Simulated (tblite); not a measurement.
## C$_{3}$H$_{11}$NOSi$_{2}$: nudged elastic band

C$_{3}$H$_{11}$NOSi$_{2}$, computed with GFN2-xTB climbing-image nudged elastic band, gas phase (tblite 0.8.0).

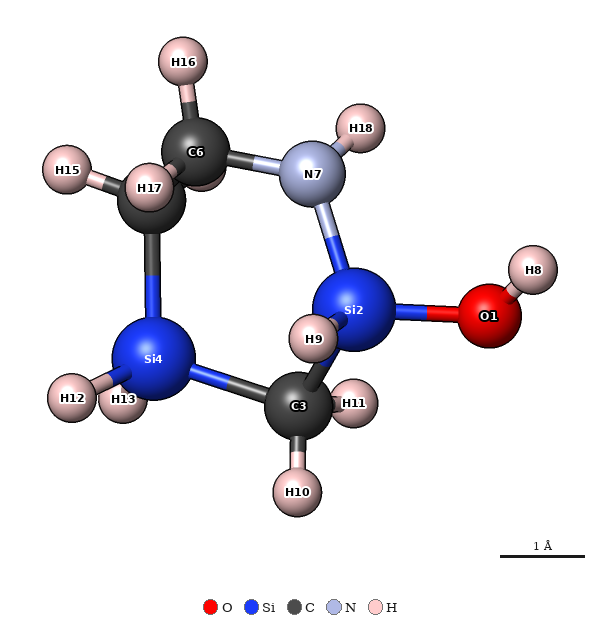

*The structure as given in the input (ball-and-stick view, seen at a tilt; atoms are numbered from 1 in the order of the input).*

## The input
```
{"job": {"xc": "GFN2-xTB", "basis": "xTB", "kind": "neb"}, "charge": 0, "multiplicity": 1}
O      2.841181     0.803926    -0.368978
Si     1.426718     0.515028     0.387836
C      1.065579    -1.335538     0.179884
Si    -0.804849    -1.608132     0.325800
C     -1.687913    -0.146456    -0.517390
C     -1.187236     1.210691    -0.006239
N      0.193131     1.484969    -0.332491
H      3.172060     1.695633    -0.417071
H      1.474662     0.925140     1.794156
H      1.598487    -1.934852     0.913526
H      1.415820    -1.664028    -0.797710
H     -1.206736    -1.624749     1.740119
H     -1.215438    -2.865838    -0.316777
H     -1.543464    -0.183327    -1.599238
H     -2.763200    -0.203065    -0.344661
H     -1.808537     2.015918    -0.416285
H     -1.276730     1.241897     1.082494
H      0.297706     1.679100    -1.318631
```

The first line tells a small driver script what to run in tblite; the rest is the geometry in Å.

Run on 1 CPU thread, shared host.

Launched with:
```bash
OMP_NUM_THREADS=1 python <driver script> task.json out
```

## The program's output
```
image   E - E0 / eV
  0       0.0000
  1       0.0109
  2       0.0300
  3       0.0610
  4       0.0643
  5       0.0588
  6       0.0565
```

## Key numbers

```csv
quantity,value
outcome,converged
forward barrier,0.064 eV
wall time,2.2 s
peak memory,0.19 GiB
```

Hardware: one thread of Intel Xeon Platinum 8488C. The machine was shared with other jobs.
